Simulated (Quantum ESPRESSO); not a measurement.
# Energy and gap at +3 % biaxial strain: 2H-MoSSe, 1 layer

**Set-up.** Quantum ESPRESSO 7.5 driven by ASE, PBE, GBRV ultrasoft, ESM (bc1); atomic heights clamped; cell area 9.155 Å² at zero strain.

| strain (%) | energy (meV a cell) | gap on the mesh (eV) |
| --- | --- | --- |
| −3 | 100.05 | 1.722 |
| −1.5 | 23.31 | 1.708 |
| 0 | 0.00 | 1.556 |
| +1.5 | 24.33 | 1.328 |

One more run was made and is withheld. What are energy and gap at +3 %, and how stiff is the sheet?

**Fit.** About zero, E'' = (23.31 + 24.33 − 2 × 0.00)/1.5² = 21.17 meV per %² and E' = (24.33 − 23.31)/3 = 0.34 meV per %. With E = A K ε², where K = (C11 + C22)/2 + C12 (C11 + C12 for a hexagonal sheet), K = 21.17 × 10/(2 × 9.155) × 16.02 = 185 N/m. The parabola gives E(+3 %) = 0.00 + 3 × (0.34) + 4.5 × 21.17 = 96.3 meV. Continuing the last slope, the gap is 2 × 1.328 − 1.556 = 1.100 eV.

**The withheld run.** E = 90.8 meV and the gap 1.121 eV. The parabola misses by +5.5 meV, too high, since bonds soften under tension. The gap's line misses by −0.021 eV.

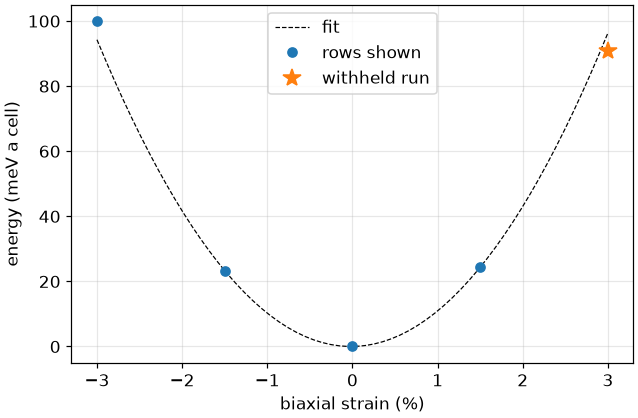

The rows shown, the fit and the withheld run.

Caveats: Clamped heights stiffen sheets with several planes. Semilocal gap, no spin-orbit coupling.

Cost of the run (Quantum ESPRESSO, whole script of 5 runs, PBE, MoSeS, k-mesh 12×12×1, cutoff 40 Ry): 4.7 min of wall time on 2 MPI ranks of Arm Neoverse V1, shared host.
